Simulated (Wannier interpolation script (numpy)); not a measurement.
# Spin Hall conductance of a 2H TaSe₂ monolayer

A single layer of TaSe₂ in the 2H form, a = 3.471 Å in the plane, relaxed without spin–orbit coupling. Bands with spin–orbit coupling from PBE in the unnamed code were turned into Wannier functions on 5 × 5 × 1 k-points and interpolated to 175 × 175 × 1 for the sum, with Fermi occupations at 300 K. The spin points along the normal z, the current along x and the field along y; exchanging x and y turns the sign.

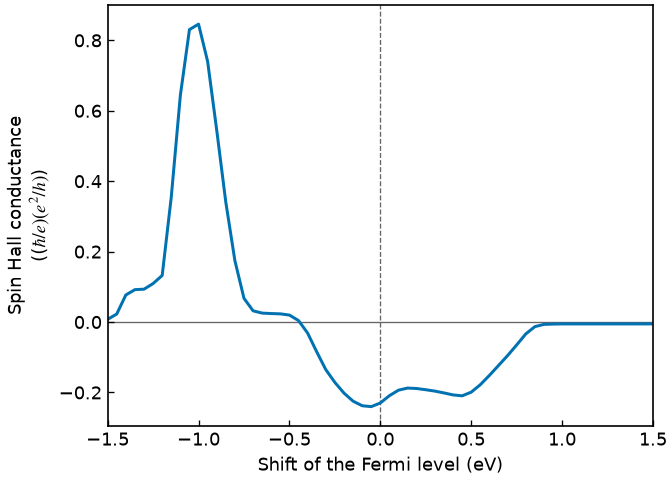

At the Fermi level the spin Hall conductance is −0.23 (ħ/e)(e²/h), and between −0.24 and −0.19 within 0.1 eV to either side. The curve lies farthest from zero at −1.00 eV, with 0.85 (ħ/e)(e²/h). The horizontal axis shifts the Fermi level through fixed bands, a rough stand-in for doping or alloying. Impurity scattering (skew scattering, side jump) isn't included.

Values given without a source come from calculations.

The run (Wannier interpolation script, sums over meshes up to 175×175×1, PBE, spin-orbit, TaSe2, 3 atoms, k-mesh 5×5×1, cutoff 420 eV) took 7.8 s on 4 threads of Arm Neoverse V2, shared host. The earlier runs whose files it reads are not counted.
